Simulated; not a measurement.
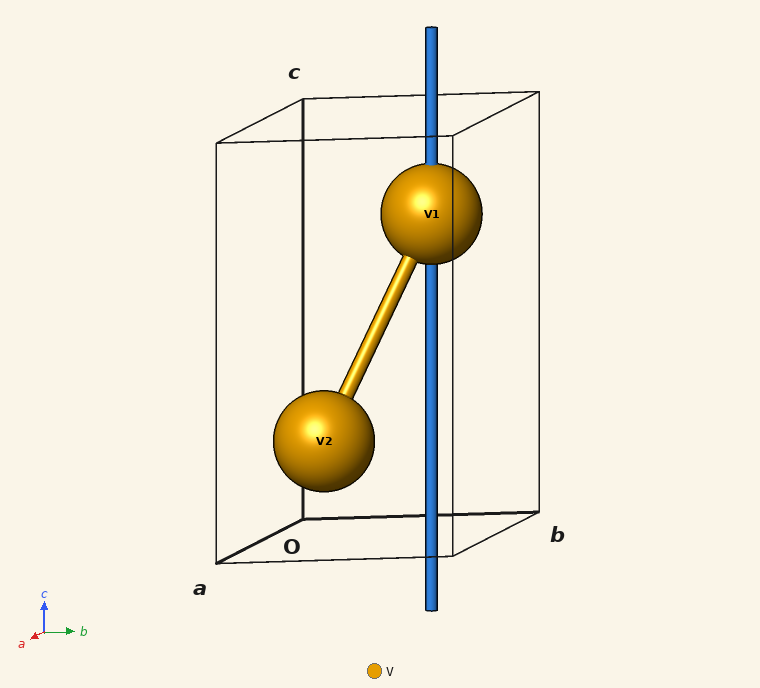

Crystal: V, the geometry relaxed at fixed volume with DFT r2SCAN, scalar-relativistic, plane waves, PAW; the starting structure was generated, so it need not be a known form of this composition. The coloured rod is the axis of a symmetry operation of the crystal. The drawing is computed from the coordinates (standard cell, symmetry found to 0.002 Å).

a = 2.595 Å, b = 2.595 Å, c = 4.658 Å, α = 90.00°, β = 90.00°, γ = 120.00°.

```csv
atom,x,y,z
V1,0.3333,0.6667,0.7500
V2,0.6667,0.3333,0.2500
```

Take the operation x, y, z → −y+1, x−y+1, z.

Q: What kind of operation is it, and where does it lie?

A: It is a 3-fold rotation, about the line along [0 0 1] through (1/3, 2/3, 1/2).

Q: Onto which atom does it carry each atom (up to whole multiples of a, b and c)?

A: V1 → V1, V2 → V2.

Q: What is the crystal's space group?

A: No. 194, P6₃/mmc.

Timing: the r2SCAN fixed-volume relaxation behind this (2 atoms in its input) needed 36 s (wall time) on 2 threads (processor not recorded). The program was a development build.
